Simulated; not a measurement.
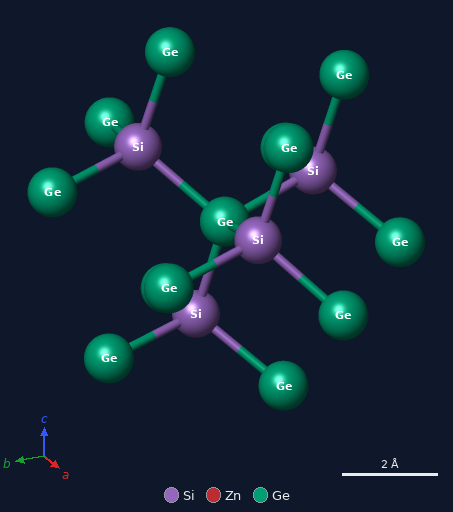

This is the input geometry for a relaxation of a defect cell of composition Si30Zn2Ge32. A ball-and-stick model of the atoms within 4.2 Å of the atom that moves most (axes of the cell of the calculation), seen from a free direction.

Computed with DFT, PBEsol, PAW, plane waves.

(plane-wave cutoff 420 eV; k-point mesh 1 × 1 × 1; mesh shifted by (0.25, 0.25, 0.25); no spin polarisation; atoms relaxed in a fixed cell; force threshold 0.03 eV/Å; at most 80 steps)

```xyz
64
Lattice="11.0795 0.0000 0.0000 0.0000 11.0795 0.0000 0.0000 0.0000 11.0795" Properties=species:S:1:pos:R:3 pbc="T T T"
Si    0.0099    0.0309   11.0752
Si    0.0677   11.0703    5.5568
Si   11.0785    5.5114    0.0022
Si    5.5274   11.0748   11.0794
Si    5.4930    0.0168    5.5134
Si    5.5431    5.5629    0.0021
Si    2.7639    2.7700   11.0788
Si    2.7488    2.7953    5.5374
Si    2.7701    8.3171    0.0034
Si    2.7629    8.3129    5.5272
Si    8.3100    2.7782   11.0637
Si    8.3120    2.7897    5.5196
Si    8.3086    8.2836    0.0255
Si    8.2963    8.2935    5.5499
Si    2.7613   11.0589    2.7503
Si    2.8114    0.0248    8.3101
Si    2.7769    5.5268    2.7487
Si    2.7745    5.5542    8.3360
Si    8.3220    0.0307    2.7529
Si    8.2994   11.0592    8.2945
Si    8.2820    5.5895    2.7631
Si    8.3117    5.5412    8.2910
Si    0.0154    2.7416    2.7939
Si   11.0744    2.7741    8.3127
Si    0.0124    8.3140    2.8077
Si   11.0668    8.2552    8.3328
Si    5.5360    2.7683    2.7258
Si    5.5383    2.7879    8.3216
Si    5.5535    8.3075    2.7666
Si    5.5253    8.3071    8.2973
Zn   11.0736    5.5364    5.5655
Zn    5.5413    5.5421    5.5671
Ge    1.4051    1.3834    1.3883
Ge    1.3720    1.3830    6.9567
Ge    1.3563    6.8836    1.3863
Ge    1.3820    6.9200    6.8810
Ge    6.9223    1.3873    1.3479
Ge    6.9227    1.3692    6.9311
Ge    6.9401    6.8901    1.4154
Ge    6.8805    6.8875    6.9277
Ge    4.1722    4.1774    1.3996
Ge    4.1563    4.1588    6.9278
Ge    4.1574    9.6426    1.3515
Ge    4.1666    9.6935    6.9004
Ge    9.7019    4.1460    1.3570
Ge    9.7059    4.1554    6.9147
Ge    9.7045    9.6790    1.3663
Ge    9.6882    9.6995    6.9451
Ge    4.1445    1.3843    4.1630
Ge    4.1556    1.3966    9.7117
Ge    4.1529    6.9258    4.1309
Ge    4.1663    6.9378    9.7028
Ge    9.7366    1.4067    4.1644
Ge    9.6605    1.3584    9.7022
Ge    9.6803    6.9156    4.1773
Ge    9.7539    6.8957    9.6890
Ge    1.3678    4.1275    4.1710
Ge    1.4033    4.1412    9.7253
Ge    1.3963    9.7111    4.1813
Ge    1.4095    9.7387    9.6275
Ge    6.9144    4.1670    4.1539
Ge    6.9160    4.1277    9.7058
Ge    6.9435    9.7157    4.1318
Ge    6.9100    9.6751    9.7072
```

> What does the optimiser find from here?

Over 2 accepted moves (3 points after the start) the energy falls by 0.475 eV per cell of the calculation. The largest force component goes from 0.84 to 0.02 eV/Å. The line search rejected the trial step at point 2 of the run. Ge60 moves most: 0.086 Å along [−1 −2 2]. Largest moves by element: Ge 0.086 Å, Si 0.072 Å, Zn 0.035 Å. The cell stays as it was. Among the contacts that change: Si26–Ge56 2.326 → 2.403 Å, Si9–Ge43 2.345 → 2.393 Å, Si1–Ge60 2.436 → 2.390 Å, Si26–Ge60 2.429 → 2.383 Å. Bond angles that change, for instance: Si16–Ge60–Si26 113.8° → 109.2°, Ge48–Si26–Ge60 105.9° → 109.3°, Ge36–Si26–Ge60 108.7° → 111.8°.

After the run, drawn alike:

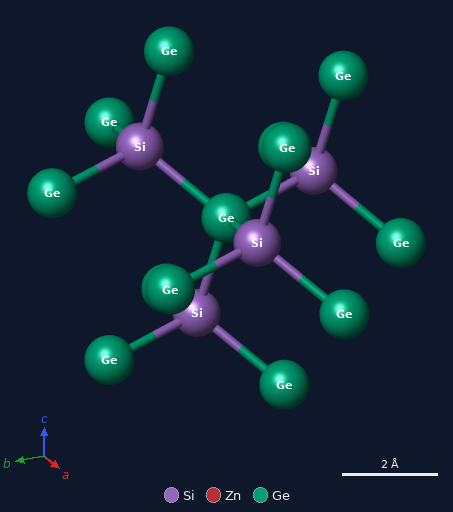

Timing: the PBEsol relaxation behind this (64 atoms in its input) took 6.2 s of wall time on one NVIDIA GB300 GPU, with 8 threads of Arm Neoverse V2. The command was `dft run in.yaml --threads 8 --pin off --max-ram 118750MiB --runs-dir r --events-out ev --progress --plain --backend cuda --devices 0,`. The host was shared, and the program was a development build.
